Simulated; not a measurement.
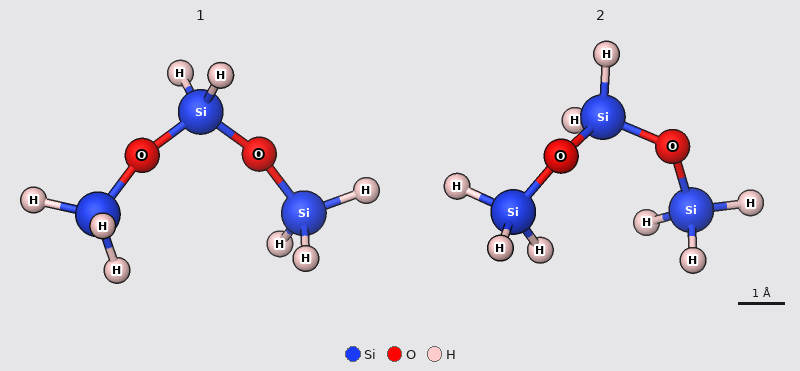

Two geometries of Si3H8O2, drawn at one scale. One is the start of a relaxation, the other its converged end. The picture is a ball-and-stick view, seen at a tilt.

All numbers below come from an electronic-structure code, RKS B3LYP-D4/6-31G. Set-up: no spin polarisation; force threshold 0.02 eV/Å; at most 40 steps.

### Which of the two is the end point?

Structure 1 is the relaxed one. The run prepares the start of a later molecular dynamics calculation, from a guessed geometry. An H atom moves most after the best rigid fit: 1.05 Å. By element the largest moves are H 1.05 Å, O 0.86 Å, Si 0.36 Å. Among the contacts that change: Si–Si 2.980 → 3.341 Å, H–Si 1.460 → 1.505 Å, O–Si 1.680 → 1.694 Å. Bond angles that change, for instance: Si–O–Si 125.0° → 164.1°, Si–O–Si 125.0° → 163.2°, H–Si–H 109.5° → 112.3°. Among other motions, groups turn about O–Si by about 110°, O–Si by about 75°, O–Si by about 75°. Over 10 accepted moves (13 points after the start) the energy falls by 61.1 kJ/mol. The largest force component goes from 1.7 to 0.016 eV/Å. The line search rejected the trial steps at points 7, 10, 12 of the run, counted from 0. The forces were under the threshold at step 9 (counted from 0), but the run went on from there. Cost: 81 s on 1 thread of Arm Neoverse V2, with other jobs on the host, peak memory 0.13 GiB.
